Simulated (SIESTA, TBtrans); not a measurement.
## Green-function transport: 9 atomic layers of Ge(001), Ge-terminated, between Pd(100) leads (relaxed at zero bias, lead layers held)

A study of how the conductance of 9 atomic layers of Ge(001), Ge-terminated, between Pd(100) leads (relaxed at zero bias, lead layers held) changes with the level of theory. The current runs along the third cell vector; the first and last atoms are layers of the leads.

Main program and level: SIESTA 5.4.2 and TBtrans 5.4.2; PBE, numerical atomic orbitals (DZP), PseudoDojo norm-conserving files converted to PSML; other levels are named step by step, in the first sound run; inputs show where later runs differ.

In doubt: a PseudoDojo file used here is known to give poor structures and forces, which bears on pressures, cells, forces and phonons.

## (1) The starting structure

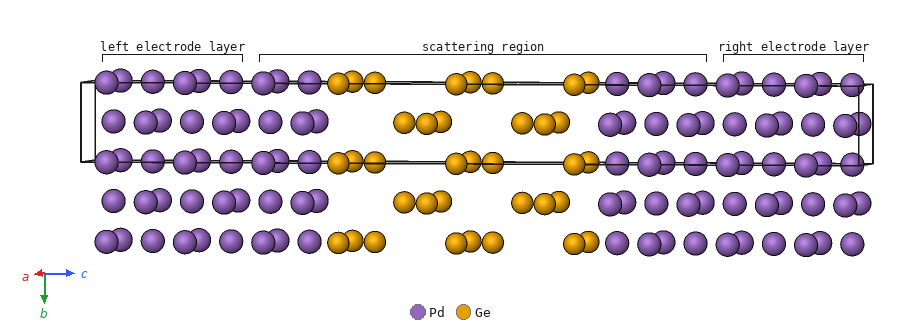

The starting structure, seen from the side, with the c axis across the page (palladium purple, germanium orange). 1×2×1 cells are drawn. Some periodic images of atoms are drawn too.

The cell holds 35 atoms: 26 Pd and 9 Ge. Its edges and angles: a = 3.940 Å, b = 3.940 Å, c = 39.103 Å, α = 90.0°, β = 90.0°, γ = 90.0°. Regions: left electrode layer, 8 atoms (8 Pd); scattering region, 19 atoms (10 Pd and 9 Ge); right electrode layer, 8 atoms (8 Pd). The structure's axis is c.

## (2) Relaxation with the leads held

The cell was put together by a script, and a conductance hangs on how the channel binds, so the channel relaxes first, in a cell of fixed length. The input lists the atoms that are held; the electrode layers are among them, since they must match the electrode run.

File RELAX.fdf:

```
SystemLabel RELAX
NumberOfAtoms 35
NumberOfSpecies 2
%block ChemicalSpeciesLabel
  1 46 Pd
  2 32 Ge
%endblock ChemicalSpeciesLabel
LatticeConstant 1.0 Ang
%block LatticeVectors
  3.940000 0.000000 0.000000
  0.000000 3.940000 0.000000
  0.000000 0.000000 39.102839
%endblock LatticeVectors
AtomicCoordinatesFormat Ang
%block AtomicCoordinatesAndAtomicSpecies
  0.000000 0.000000 0.985000 1
  1.970000 1.970000 0.985000 1
  1.970000 0.000000 2.955000 1
  0.000000 1.970000 2.955000 1
  0.000000 0.000000 4.925000 1
  1.970000 1.970000 4.925000 1
  1.970000 0.000000 6.895000 1
  0.000000 1.970000 6.895000 1
  0.000000 0.000000 8.865000 1
  1.970000 1.970000 8.865000 1
  1.970000 0.000000 10.835000 1
  0.000000 1.970000 10.835000 1
  0.000000 0.000000 12.637221 2
  1.970000 0.000000 14.119521 2
  1.970000 1.970000 15.601820 2
  0.000000 1.970000 17.084120 2
  0.000000 0.000000 18.566420 2
  1.970000 0.000000 20.048719 2
  1.970000 1.970000 21.531019 2
  0.000000 1.970000 23.013319 2
  0.000000 0.000000 24.495618 2
  1.970000 0.000000 26.297839 1
  0.000000 1.970000 26.297839 1
  0.000000 0.000000 28.267839 1
  1.970000 1.970000 28.267839 1
  1.970000 0.000000 30.237839 1
  0.000000 1.970000 30.237839 1
  0.000000 0.000000 32.207839 1
  1.970000 1.970000 32.207839 1
  1.970000 0.000000 34.177839 1
  0.000000 1.970000 34.177839 1
  0.000000 0.000000 36.147839 1
  1.970000 1.970000 36.147839 1
  1.970000 0.000000 38.117839 1
  0.000000 1.970000 38.117839 1
%endblock AtomicCoordinatesAndAtomicSpecies
XC.Functional GGA
XC.Authors PBE
PAO.BasisSize DZP
PAO.EnergyShift 0.01 Ry
PAO.SplitNorm 0.15
Mesh.Cutoff 200 Ry
ElectronicTemperature 1200 K
Spin non-polarized
MaxSCFIterations 100
SCF.MustConverge false
SCF.DM.Tolerance 0.001
SCF.H.Tolerance 0.01 eV
SCF.Mixer.Method Pulay
SCF.Mixer.Weight 0.1
SCF.Mixer.History 8
WriteMullikenPop 1
%block kgrid.MonkhorstPack
  4 0 0 0.0
  0 4 0 0.0
  0 0 1 0.0
%endblock kgrid.MonkhorstPack
Diag.ParallelOverK true
MD.TypeOfRun Broyden
MD.Steps 14
MD.MaxForceTol 0.1 eV/Ang
MD.MaxDispl 0.15 Ang
Geometry.Must.Converge false
WriteForces true
WriteMDXmol true
%block Geometry.Constraints
  atom [1 -- 8]
  atom [28 -- 35]
%endblock Geometry.Constraints
```

Started as:

```bash
$ OMP_NUM_THREADS=1 mpirun -n 4 siesta RELAX.fdf > relax.out
```

Log:

```text
[set-up: chosen lines alone; mixer, timer, moment and ruler lines and repeats of a warning are left out throughout]
                           *  WELCOME TO SIESTA  *
reinit: Reading from file RELAX.fdf
reinit: System Label: RELAX
Semicore shell(s) with  8 electrons included in the valence for Pd
Semicore shell(s) with 10 electrons included in the valence for Ge
%block PAO.Basis                 # Define Basis set
# WARNING: This information might be incomplete!
Pd                    5                    # Species label, number of l-shells
 n=4   0   1                         # n, l, Nzeta
   2.568
   1.000
 n=5   0   2                         # n, l, Nzeta
   7.504      5.540
   1.000      1.000
 n=4   1   1                         # n, l, Nzeta
   2.914
   1.000
 n=5   1   1                         # n, l, Nzeta
   7.504
   1.000
 n=4   2   2                         # n, l, Nzeta
   4.908      3.224
   1.000      1.000
Ge                    4                    # Species label, number of l-shells
 n=4   0   2                         # n, l, Nzeta
   5.264      3.748
   1.000      1.000
 n=4   1   2                         # n, l, Nzeta
   6.996      5.083
   1.000      1.000
 n=3   2   1                         # n, l, Nzeta
   2.782
   1.000
 n=4   2   1                         # n, l, Nzeta
   6.996
   1.000
%endblock PAO.Basis
siesta: System type = bulk
initatomlists: Number of atoms, orbitals, and projectors:     35   656   630
redata: Spin configuration                          = none
redata: Mesh Cutoff                                 =   200.0000 Ry
redata: Max. number of SCF Iter                     =      100
Total number of electrons:   594.000000
siesta: k-grid: Number of k-points = 11
  [ 1 -- 8 ]
  [ 28 -- 35 ]
                        Begin Broyden opt. move =      0
Attempting to read DM from file... Failed...
InitMesh: MESH = 36 x 36 x 360 = 466560
InitMesh: Mesh cutoff (required, used) =   200.000   230.736 Ry
[...]
iscf     Eharris(eV)        E_KS(eV)     FreeEng(eV)     dDmax    Ef(eV) dHmax(eV)
   scf:    1  -116989.975047  -117495.076091  -117496.632441  0.918401 -4.731156102.588634
   scf:    2   284156.040877    13273.526197    13272.303443  3.655531 -0.257355**********
   scf:    3  -101140.011793  -116498.473623  -116499.672947  3.630854 -3.792104205.723410
   scf:    4  -117841.686893  -117660.088176  -117661.694097  0.291573 -4.650289 44.875083
   scf:    5  -117658.601854  -117661.968306  -117663.583662  0.022396 -4.658151 41.898150
   scf:    6  -117665.384344  -117665.653930  -117667.272039  0.012171 -4.660190 40.837066
   scf:    7  -117681.289848  -117691.438102  -117693.072363  0.094801 -4.707068  8.988793
   scf:    8  -117682.554265  -117688.449176  -117690.080813  0.034327 -4.752115 20.000215
   scf:    9  -117693.047647  -117691.321963  -117692.954661  0.010920 -4.762581 15.008062
   scf:   10  -117668.889457  -117689.655138  -117691.281958  0.046032 -4.834158 17.659720
   scf:   11  -117685.320594  -117694.082998  -117695.704444  0.028013 -4.842675  9.734982
   scf:   12  -117694.833946  -117695.530774  -117697.153154  0.018587 -4.830274  2.211435
[... 140 or more further cycles, with the geometry moves between them ...]
   scf:    7  -117697.464387  -117695.836350  -117697.379226  0.007431 -4.885620  5.152112
   scf:    8  -117696.197448  -117696.031576  -117697.574420  0.001027 -4.884483  3.832618
   scf:    9  -117696.289022  -117696.179139  -117697.722907  0.001122 -4.881913  2.397907
   scf:   10  -117696.248061  -117696.275745  -117697.819778  0.001878 -4.878763  0.310724
   scf:   11  -117696.277724  -117696.277115  -117697.821126  0.000324 -4.878824  0.168761
   scf:   12  -117696.277258  -117696.277200  -117697.821297  0.000225 -4.878662  0.153679
   scf:   13  -117696.277426  -117696.277377  -117697.821636  0.000462 -4.878358  0.078146
   scf:   14  -117696.277354  -117696.277386  -117697.821722  0.000244 -4.878221  0.046214
   scf:   15  -117696.277209  -117696.277329  -117697.821757  0.000203 -4.878098  0.015858
   scf:   16  -117696.277401  -117696.277378  -117697.821756  0.000064 -4.878148  0.021219
   scf:   17  -117696.277362  -117696.277371  -117697.821761  0.000023 -4.878160  0.016777
   scf:   18  -117696.277306  -117696.277342  -117697.821766  0.000090 -4.878122  0.002222
SCF Convergence by DM+H criterion
max |DM_out - DM_in|         :     0.0000899153
max |H_out - H_in|      (eV) :     0.0022219378
SCF cycle converged after 18 iterations
[...]
siesta: E_KS(eV) =          -117696.2773
[...]
Max    0.063629    constrained
[...]
outcoor: Relaxed atomic coordinates (Ang):
[...]
siesta: Final energy (eV):
siesta:  Band Struct. =  -18107.676613
siesta:       Kinetic =   48557.899996
siesta:       Hartree =  144489.644493
siesta:         Edftu =       0.000000
siesta:       Eso     =       0.000000
siesta:    Ext. field =       0.000000
siesta:         Exch. =  -19177.566494
siesta:         Corr. =   -1130.117874
siesta:     Bulk bias =       0.000000
siesta:   Exch.-corr. =  -20307.684368
siesta:  Ion-electron = -339705.889532
siesta:       Ion-ion =   49269.752069
siesta:       Ekinion =       0.000000
siesta: D3 dispersion =       0.000000
siesta:         Total = -117696.277342
siesta:         Fermi =      -4.878122
[...]
WARNING: BASIS_ENTHALPY and BASIS_HARRIS_ENTHALPY files are deprecated. They will be removed in future releases.
[...]
Job completed
Job completed
```

The job ended after 14 min (4 MPI ranks of Arm Neoverse V1, shared host; peak memory 1.3 GiB).

Relaxation path:

```
step  energy less that of the first step (eV)
   1                                   0.0000
   2                                  -0.2113
   3                                  -0.5604
   4                                  -0.5610
   5                                  -0.5837
   6                                  -0.5765
```

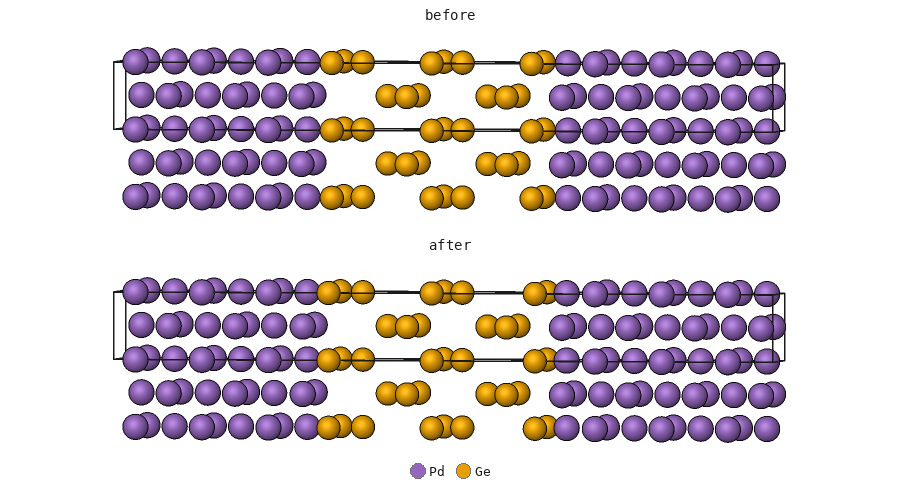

The structure before and after the relaxation, drawn at the same scale.

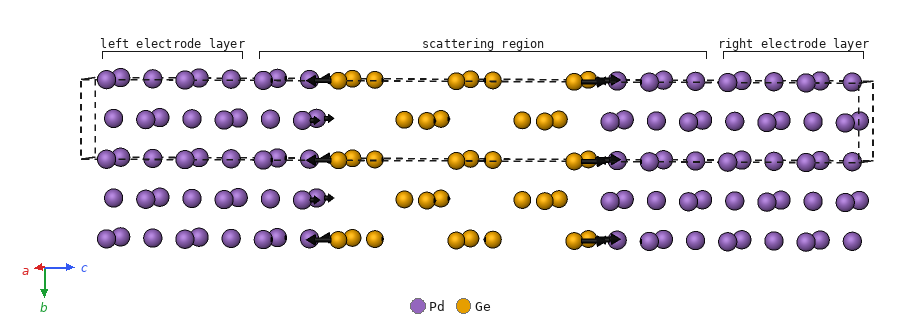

Displacements in the relaxation, exaggerated; the longest in the cell stands for 0.19 Å. 1×2×1 cells are drawn. Some periodic images of atoms are drawn too.

The atoms that moved most (Å):

```
atom     dx     dy      dz  length
Ge21  0.000  0.000   0.194   0.194
Ge13  0.000  0.000  -0.194   0.194
Pd12  0.000  0.000   0.078   0.078
Pd22  0.000  0.000  -0.077   0.077
Ge16  0.000  0.000   0.020   0.020
Ge18  0.000  0.000  -0.020   0.020
 Pd9  0.000  0.000   0.015   0.015
Pd24  0.000  0.000  -0.014   0.014
```

The relaxed structure:

```cif
data_structure
_symmetry_space_group_name_H-M 'P 1'
_symmetry_Int_Tables_number 1
_cell_length_a 3.9400
_cell_length_b 3.9400
_cell_length_c 39.1028
_cell_angle_alpha 90.000
_cell_angle_beta 90.000
_cell_angle_gamma 90.000
_cell_volume 607.02
loop_
_atom_site_label
_atom_site_type_symbol
_atom_site_fract_x
_atom_site_fract_y
_atom_site_fract_z
_atom_site_occupancy
Pd1 Pd 0.00000 0.00000 0.02519 1
Pd2 Pd 0.50000 0.50000 0.02519 1
Pd3 Pd 0.50000 0.00000 0.07557 1
Pd4 Pd 0.00000 0.50000 0.07557 1
Pd5 Pd 0.00000 0.00000 0.12595 1
Pd6 Pd 0.50000 0.50000 0.12595 1
Pd7 Pd 0.50000 0.00000 0.17633 1
Pd8 Pd 0.00000 0.50000 0.17633 1
Pd9 Pd 0.00000 0.00000 0.22710 1
Pd10 Pd 0.50000 0.50000 0.22661 1
Pd11 Pd 0.50000 0.00000 0.27704 1
Pd12 Pd 0.00000 0.50000 0.27909 1
Ge13 Ge 0.00000 0.00000 0.31823 1
Ge14 Ge 0.50000 0.00000 0.36139 1
Ge15 Ge 0.50000 0.50000 0.39915 1
Ge16 Ge 0.00000 0.50000 0.43742 1
Ge17 Ge 0.00000 0.00000 0.47482 1
Ge18 Ge 0.50000 0.00000 0.51220 1
Ge19 Ge 0.50000 0.50000 0.55048 1
Ge20 Ge 0.00000 0.50000 0.58824 1
Ge21 Ge 0.00000 0.00000 0.63140 1
Pd22 Pd 0.50000 0.00000 0.67055 1
Pd23 Pd 0.00000 0.50000 0.67257 1
Pd24 Pd 0.00000 0.00000 0.72255 1
Pd25 Pd 0.50000 0.50000 0.72305 1
Pd26 Pd 0.50000 0.00000 0.77347 1
Pd27 Pd 0.00000 0.50000 0.77310 1
Pd28 Pd 0.00000 0.00000 0.82367 1
Pd29 Pd 0.50000 0.50000 0.82367 1
Pd30 Pd 0.50000 0.00000 0.87405 1
Pd31 Pd 0.00000 0.50000 0.87405 1
Pd32 Pd 0.00000 0.00000 0.92443 1
Pd33 Pd 0.50000 0.50000 0.92443 1
Pd34 Pd 0.50000 0.00000 0.97481 1
Pd35 Pd 0.00000 0.50000 0.97481 1
```

This step gave:

```
free energy                            : -117697.8218 eV
Fermi energy                           : -4.878 eV
orbitals                               : 656
largest force component on a free atom : 0.06363 eV/Å
geometry steps                         : 7
```

The path lists 6 of the run's 7 geometries; the energy of the last one is missing from the table. From the first geometry to the last the energy changes by -0.585 eV.

## (3) Bulk run of the lead

This step: PBE, numerical atomic orbitals (DZP), PseudoDojo norm-conserving files converted to PSML; periodic bulk run (SIESTA 5.4.2).

System of this step: principal layer of the lead. The cell holds 8 atoms: 8 Pd. Cell: a = 3.940 Å, b = 3.940 Å, c = 7.880 Å, α = 90.0°, β = 90.0°, γ = 90.0°. The structure's axis is c.

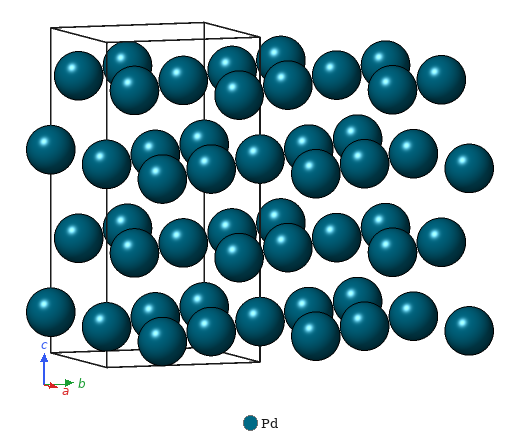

The cell of this step (palladium blue). 2×2×1 cells are drawn. Some periodic images of atoms are drawn too.

The half-infinite leads enter through self-energies, which come from the Hamiltonian of one bulk principal layer. This run also gives the lead's Fermi level, to which the junction is matched.

File ELEC.fdf:

```
SystemLabel ELEC
NumberOfAtoms 8
NumberOfSpecies 2
%block ChemicalSpeciesLabel
  1 46 Pd
  2 32 Ge
%endblock ChemicalSpeciesLabel
LatticeConstant 1.0 Ang
%block LatticeVectors
  3.940000 0.000000 0.000000
  0.000000 3.940000 0.000000
  0.000000 0.000000 7.880000
%endblock LatticeVectors
AtomicCoordinatesFormat Ang
%block AtomicCoordinatesAndAtomicSpecies
  0.000000 0.000000 0.985000 1
  1.970000 1.970000 0.985000 1
  1.970000 0.000000 2.955000 1
  0.000000 1.970000 2.955000 1
  0.000000 0.000000 4.925000 1
  1.970000 1.970000 4.925000 1
  1.970000 0.000000 6.895000 1
  0.000000 1.970000 6.895000 1
%endblock AtomicCoordinatesAndAtomicSpecies
XC.Functional GGA
XC.Authors PBE
PAO.BasisSize DZP
PAO.EnergyShift 0.01 Ry
PAO.SplitNorm 0.15
Mesh.Cutoff 300 Ry
ElectronicTemperature 300 K
Spin non-polarized
MaxSCFIterations 200
SCF.MustConverge true
SCF.DM.Tolerance 0.0001
SCF.H.Tolerance 0.001 eV
SCF.Mixer.Method Pulay
SCF.Mixer.Weight 0.05
SCF.Mixer.History 10
WriteMullikenPop 1
%block kgrid.MonkhorstPack
  8 0 0 0.0
  0 8 0 0.0
  0 0 12 0.0
%endblock kgrid.MonkhorstPack
Diag.ParallelOverK true
TS.HS.Save true
TS.DE.Save true
```

Started as:

```bash
$ OMP_NUM_THREADS=1 mpirun -n 4 siesta ELEC.fdf > periodic.lead.out
```

Log:

```text
[set-up: chosen lines alone; mixer, timer, moment and ruler lines and repeats of a warning are left out throughout]
                           *  WELCOME TO SIESTA  *
reinit: Reading from file ELEC.fdf
reinit: System Label: ELEC
Semicore shell(s) with  8 electrons included in the valence for Pd
Semicore shell(s) with 10 electrons included in the valence for Ge
%block PAO.Basis                 # Define Basis set
# WARNING: This information might be incomplete!
Pd                    5                    # Species label, number of l-shells
 n=4   0   1                         # n, l, Nzeta
   2.568
   1.000
 n=5   0   2                         # n, l, Nzeta
   7.504      5.540
   1.000      1.000
 n=4   1   1                         # n, l, Nzeta
   2.914
   1.000
 n=5   1   1                         # n, l, Nzeta
   7.504
   1.000
 n=4   2   2                         # n, l, Nzeta
   4.908      3.224
   1.000      1.000
Ge                    4                    # Species label, number of l-shells
 n=4   0   2                         # n, l, Nzeta
   5.264      3.748
   1.000      1.000
 n=4   1   2                         # n, l, Nzeta
   6.996      5.083
   1.000      1.000
 n=3   2   1                         # n, l, Nzeta
   2.782
   1.000
 n=4   2   1                         # n, l, Nzeta
   6.996
   1.000
%endblock PAO.Basis
siesta: System type = bulk
initatomlists: Number of atoms, orbitals, and projectors:      8   152   144
redata: Spin configuration                          = none
redata: Mesh Cutoff                                 =   300.0000 Ry
redata: Max. number of SCF Iter                     =      200
Total number of electrons:   144.000000
siesta: k-grid: Number of k-points = 424
Attempting to read DM from file... Failed...
InitMesh: MESH = 48 x 48 x 90 = 207360
InitMesh: Mesh cutoff (required, used) =   300.000   360.524 Ry
[...]
iscf     Eharris(eV)        E_KS(eV)     FreeEng(eV)     dDmax    Ef(eV) dHmax(eV)
   scf:    1   -29450.066745   -29485.292289   -29485.331885  0.466571 -4.824968  2.659064
   scf:    2   -29486.029108   -29485.668582   -29485.708199  0.018758 -4.911695  2.321378
   scf:    3   -29487.309479   -29486.851105   -29486.894308  0.125806 -5.512921  0.027051
   scf:    4   -29486.844147   -29486.848242   -29486.892102  0.005801 -5.543916  0.088212
   scf:    5   -29486.850481   -29486.850116   -29486.894755  0.006351 -5.534620  0.002425
   scf:    6   -29486.848281   -29486.849373   -29486.894194  0.002843 -5.549142  0.050518
   scf:    7   -29486.850560   -29486.850156   -29486.894755  0.002949 -5.534422  0.003205
   scf:    8   -29486.850127   -29486.850142   -29486.894756  0.000171 -5.535401  0.000379
mix: Pulay -- inversion failed, > SVD [rank/size] 4 / 7
   scf:    9   -29486.850152   -29486.850147   -29486.894757  0.000037 -5.535517  0.000171
SCF Convergence by DM+H criterion
max |DM_out - DM_in|         :     0.0000367668
max |H_out - H_in|      (eV) :     0.0001705798
SCF cycle converged after 9 iterations
[...]
siesta: E_KS(eV) =           -29486.8501
[...]
Max    0.006461    constrained
[...]
siesta: Final energy (eV):
siesta:  Band Struct. =   -4726.571936
siesta:       Kinetic =    9874.526635
siesta:       Hartree =    5747.681278
siesta:         Edftu =       0.000000
siesta:       Eso     =       0.000000
siesta:    Ext. field =       0.000000
siesta:         Exch. =   -4340.853594
siesta:         Corr. =    -261.008606
siesta:     Bulk bias =       0.000000
siesta:   Exch.-corr. =   -4601.862201
siesta:  Ion-electron =  -22291.705460
siesta:       Ion-ion =  -18215.490399
siesta:       Ekinion =       0.000000
siesta: D3 dispersion =       0.000000
siesta:         Total =  -29486.850147
siesta:         Fermi =      -5.535517
[...]
WARNING: BASIS_ENTHALPY and BASIS_HARRIS_ENTHALPY files are deprecated. They will be removed in future releases.
[...]
Mulliken Atomic Populations:
Atom #   charge [q] valence [e]  Species
     1     0.000000   18.000000  Pd
     2     0.000000   18.000000  Pd
     3     0.000000   18.000000  Pd
     4     0.000000   18.000000  Pd
     5    -0.000000   18.000000  Pd
     6    -0.000000   18.000000  Pd
     7    -0.000000   18.000000  Pd
     8    -0.000000   18.000000  Pd
--------------------
 Total    -0.000000
[...]
Job completed
Job completed
```

The job ended after 31 s (4 MPI ranks; peak memory 0.84 GiB).

Numbers from this step:

```
free energy                                    : -29486.8948 eV
Fermi energy                                   : -5.536 eV
orbitals                                       : 152
largest coupling past the next principal layer : 0 eV
```

SIESTA lists orbital radii in bohr. The longest on the lead's atoms, 7.50 bohr, is 3.97 Å, so two such orbitals overlap up to 7.94 Å; the nearest atoms of layers two apart are 10.05 Å apart. The projectors of the pseudopotentials let the Hamiltonian reach a little farther than the overlap.

A principal layer may touch only the next one. The stored Hamiltonian has no element past the next layer.

[end of part 1 of 3]

[Logs are printed without paths, hosts, clocks, repeated set-up lines and the standing remarks that a program may print on its own settings, such as how far it seeks lower states.]

[Hosts, paths, dates, database ids (printed as entryN), source tags and the programs' standing remarks are cut or masked in the printed files.]

[The hand estimate by Mott's formula is printed only where it lies within 25 % of the full integral.]
